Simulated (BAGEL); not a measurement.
# UHF/STO-3G (density fitting with qzvpp-jkfit) run of BHSBr (SMILES S[B]Br)

What is the vertical doublet–quartet gap of BHSBr at UHF/STO-3G (density fitting with qzvpp-jkfit)? 

The results are computed with BAGEL 1.2.2.

24 further runs of the same task are left out: 24 set aside as unsound or not needed.

## Step 1: The structure to begin with

BHSBr has 4 atoms, charge 0, and is taken as a doublet. As SMILES, `S[B]Br`. The shape is that of a PBE0-D4/def2-TZVP optimisation.

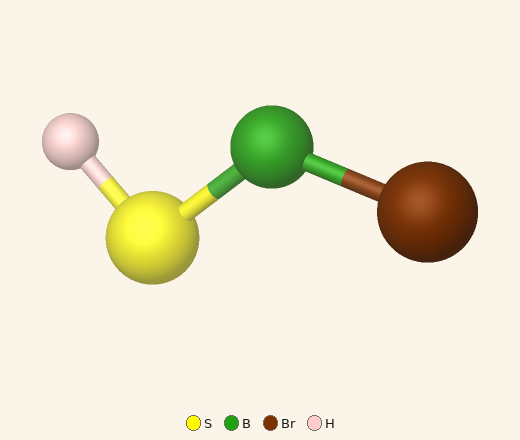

The structure, seen from a chosen angle (sulfur yellow, boron green, bromine brown, hydrogen pink).

## Step 2: The energy at UHF/STO-3G (density fitting with qzvpp-jkfit)

The input, calc.json:

```json
{ "bagel" : [

{
  "title" : "molecule",
  "basis" : "sto-3g",
  "df_basis" : "qzvpp-jkfit",
  "angstrom" : true,
  "geometry" : [
    { "atom" : "S", "xyz" : [   -0.702000,    0.264600,   -0.808500 ] },
    { "atom" : "B", "xyz" : [    0.466200,   -0.103000,    0.457200 ] },
    { "atom" : "Br", "xyz" : [    0.566600,   -1.738600,    1.383500 ] },
    { "atom" : "H", "xyz" : [   -0.275300,    1.516800,   -1.052500 ] }
  ]
},
{ "title" : "uhf", "nopen" : 1 },
{ "title" : "print", "file" : "orbitals.molden", "orbitals" : true }

]}
```

Run with:

```sh
$ BAGEL_NUM_THREADS=1 BAGEL calc.json > calc.out
```

Output:

```text
* using 1 threads per process

  ===============================================================
  ===============================================================

  *** Geometry ***

  { "atom" : "S", "xyz" : [     -1.326588,      0.500022,     -1.527844 ] },
  { "atom" : "B", "xyz" : [      0.880990,     -0.194642,      0.863983 ] },
  { "atom" : "Br", "xyz" : [      1.070719,     -3.285478,      2.614436 ] },
  { "atom" : "H", "xyz" : [     -0.520242,      2.866337,     -1.988937 ] },

  Number of auxiliary basis functions:      487

  Since a DF basis is specified, we compute 2- and 3-index integrals:
    o Being stored without compression. Storage requirement is 0.004 GB

  Number of basis functions:       33
  Number of electrons      :       57

    * METHOD: MOLECULE                             0.17

  *** Open-shell HF ***

  === Nuclear Repulsion ===
   176.8932432422

      * DIIS with orbital gradients will be used.

  === UHF iteration (sto-3g) ===
      0      -2962.71853872          0.01949166           0.06
      1      -2962.77799259          0.00683511           0.06
      2      -2962.78818073          0.00304153           0.06
      3      -2962.79021392          0.00127270           0.06
      4      -2962.79128868          0.00015150           0.06
      5      -2962.79137429          0.00006382           0.06
      6      -2962.79139895          0.00002122           0.06
      7      -2962.79140307          0.00000831           0.05
      8      -2962.79140367          0.00000273           0.06
      9      -2962.79140374          0.00000061           0.06
     10      -2962.79140374          0.00000030           0.06
     11      -2962.79140374          0.00000012           0.05
     12      -2962.79140375          0.00000007           0.06
     13      -2962.79140375          0.00000002           0.06
     14      -2962.79140375          0.00000001           0.06
    * SCF iteration converged.

    * S^2 (UHF) is 0.7581

    * Permanent dipole moment:
           (   -0.053469,    -0.705307,     0.310081) a.u.

    * METHOD: UHF                                  0.96

    * METHOD: PRINT                                0.00

  ===============================================================
```

It took 1.3 s on 1 thread of Arm Neoverse V1, shared host.

## Step 3: The quartet, same level

The input, input.json:

```json
{ "bagel": [

{
  "title": "molecule",
  "basis": "sto-3g",
  "df_basis": "qzvpp-jkfit",
  "angstrom": true,
  "geometry": [
    { "atom": "S", "xyz": [   -0.702000,    0.264600,   -0.808500 ] },
    { "atom": "B", "xyz": [    0.466200,   -0.103000,    0.457200 ] },
    { "atom": "Br", "xyz": [    0.566600,   -1.738600,    1.383500 ] },
    { "atom": "H", "xyz": [   -0.275300,    1.516800,   -1.052500 ] }
  ]
},
{
  "title": "uhf",
  "nopen": 3
},
{
  "title": "print",
  "file": "orbitals.molden",
  "orbitals": true
}

]}
```

Run with:

```sh
$ BAGEL_NUM_THREADS=1 BAGEL input.json > input.out
```

Output:

```text
* using 1 threads per process

  ===============================================================
  ===============================================================

  *** Geometry ***

  { "atom" : "S", "xyz" : [     -1.326588,      0.500022,     -1.527844 ] },
  { "atom" : "B", "xyz" : [      0.880990,     -0.194642,      0.863983 ] },
  { "atom" : "Br", "xyz" : [      1.070719,     -3.285478,      2.614436 ] },
  { "atom" : "H", "xyz" : [     -0.520242,      2.866337,     -1.988937 ] },

  Number of auxiliary basis functions:      487

  Since a DF basis is specified, we compute 2- and 3-index integrals:
    o Being stored without compression. Storage requirement is 0.004 GB

  Number of basis functions:       33
  Number of electrons      :       57

    * METHOD: MOLECULE                             0.17

  *** Open-shell HF ***

  === Nuclear Repulsion ===
   176.8932432422

      * DIIS with orbital gradients will be used.

  === UHF iteration (sto-3g) ===
      0      -2962.53566692          0.01707375           0.05
      1      -2962.60386207          0.00576411           0.05
      2      -2962.61279496          0.00239790           0.05
      3      -2962.61544047          0.00045225           0.05
      4      -2962.61568984          0.00016226           0.05
      5      -2962.61573689          0.00003827           0.05
      6      -2962.61573916          0.00000690           0.05
      7      -2962.61573925          0.00000187           0.05
      8      -2962.61573927          0.00000065           0.05
      9      -2962.61573928          0.00000024           0.06
     10      -2962.61573928          0.00000009           0.05
     11      -2962.61573928          0.00000003           0.05
     12      -2962.61573928          0.00000001           0.06
     13      -2962.61573928          0.00000000           0.06
    * SCF iteration converged.

    * S^2 (UHF) is 3.7605

    * Permanent dipole moment:
           (    1.049682,    -1.522850,     1.744977) a.u.

    * METHOD: UHF                                  0.87

    * METHOD: PRINT                                0.00

  ===============================================================
```

It took 1.2 s on 1 thread of Arm Neoverse V1, shared host.

## Step 4: Outcome

Level: UHF/STO-3G (density fitting with qzvpp-jkfit).

```
                                        quantity           value
                           doublet: total energy  -2962.79140 Eh
                          doublet: dipole moment          1.96 D
                                   doublet: ⟨S²⟩           0.758
                           quartet: total energy  -2962.61574 Eh
                          quartet: dipole moment          6.46 D
                                   quartet: ⟨S²⟩           3.760
vertical energy of the quartet above the doublet        4.780 eV
```

**Reading.** At this shape the quartet lies 4.78 eV (110 kcal/mol) above the doublet. In a minimal basis such a difference can be off by several eV, whatever the method.
